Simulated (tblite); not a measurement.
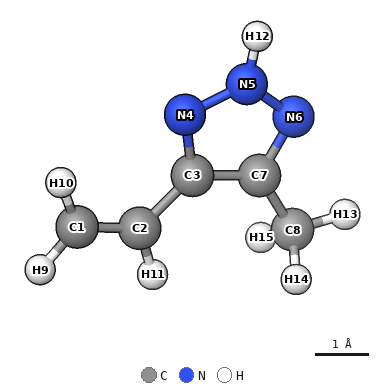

C5H7N3, before the relaxation. The picture is a ball-and-stick view, seen at a tilt.

Computed with GFN2-xTB geometry optimisation, gas phase in tblite 0.8.0.

```xyz
15

C    -2.2478   -1.4573   -0.1740
C    -0.9614   -1.1272   -0.1187
C    -0.4347    0.1968    0.0005
N    -1.1921    1.3211    0.0389
N    -0.2608    2.2696    0.1496
N     1.0249    1.9048    0.1571
C     0.9298    0.5747    0.0633
C     2.1442   -0.2774    0.0535
H    -2.5678   -2.4917   -0.2517
H    -3.0333   -0.6920   -0.1427
H    -0.2370   -1.9447   -0.1414
H    -0.5281    3.2483    0.2009
H     3.0484    0.3158    0.1293
H     2.1303   -0.9806    0.8900
H     2.1808   -0.8524   -0.8766
```

**What does the optimiser find from here?**

The energy falls by 0.123 eV in 38 geometry steps. H9 moves most after the best rigid fit: 0.079 Å. Largest moves by element: H 0.079 Å, N 0.052 Å, C 0.036 Å. Near-neighbour distances that change, for instance: C3–N4 1.356 → 1.333 Å, N4–N5 1.334 → 1.311 Å, C1–H10 1.097 → 1.076 Å, N5–N6 1.336 → 1.317 Å. Among the angles between lasting bonds that change: C1–C2–H11 117.1° → 121.3°, N4–N5–N6 118.6° → 115.5°, N5–N6–C7 101.7° → 104.7°.

History of the run:

```
step  E − E(0), eV
   0        0.0000
   1       -0.1021
   2       -0.1119
   3       -0.1149
   4       -0.1164
   5       -0.1175
   6       -0.1183
   7       -0.1192
   8       -0.1196
   9       -0.1200
  10       -0.1203
  11       -0.1206
  13       -0.1211
  14       -0.1213
  16       -0.1217
  17       -0.1218
  19       -0.1222
  20       -0.1224
  22       -0.1226
  23       -0.1226
  25       -0.1228
  26       -0.1228
  28       -0.1229
  29       -0.1229
  31       -0.1230
  32       -0.1230
  34       -0.1231
  35       -0.1231
  37       -0.1232
  38       -0.1232
```

Final geometry:

```xyz
15

C    -2.2580   -1.4306   -0.1719
C    -0.9597   -1.1626   -0.1130
C    -0.4225    0.1734   -0.0044
N    -1.1591    1.2830    0.0459
N    -0.2866    2.2565    0.1410
N     0.9773    1.8851    0.1588
C     0.9413    0.5648    0.0676
C     2.1600   -0.2796    0.0516
H    -2.6264   -2.4386   -0.2526
H    -2.9852   -0.6379   -0.1401
H    -0.2211   -1.9527   -0.1440
H    -0.5630    3.2246    0.1971
H     3.0387    0.3544    0.1267
H     2.1491   -0.9777    0.8879
H     2.2108   -0.8540   -0.8727
```

After the run, drawn alike:

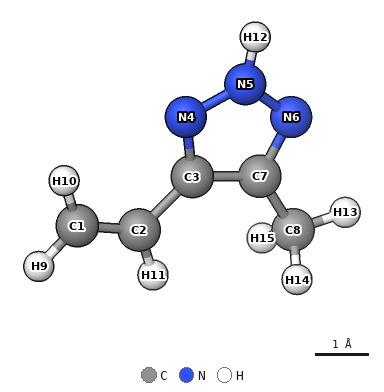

Run time: the GFN2-xTB geometry optimisation behind this (15 atoms in its input) took 0.2 s of wall time on one thread of Arm Neoverse V1, with a peak memory of 0.18 GiB. The host was shared, so the time is rough.
